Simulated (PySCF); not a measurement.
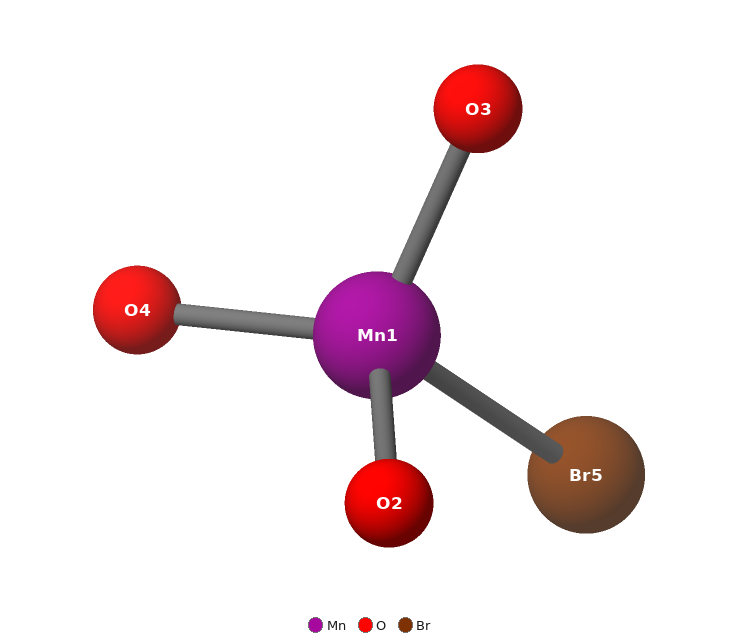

Atoms carry their numbers in the input. The species is neutral and a spin singlet. The computed structure is the end point of a PBE0/def2-SVP optimisation.

Which atoms are bonded, and how long are the bonds?

| bond | length (Å) |
| --- | --- |
| Mn1–O2 | 1.534 |
| Mn1–O3 | 1.534 |
| Mn1–O4 | 1.534 |
| Mn1–Br5 | 2.264 |

The search tried a few shapes and spins; others may lie lower.

The calculation behind this (5 atoms in its input) took 41 s of wall time on 4 threads (processor not recorded).
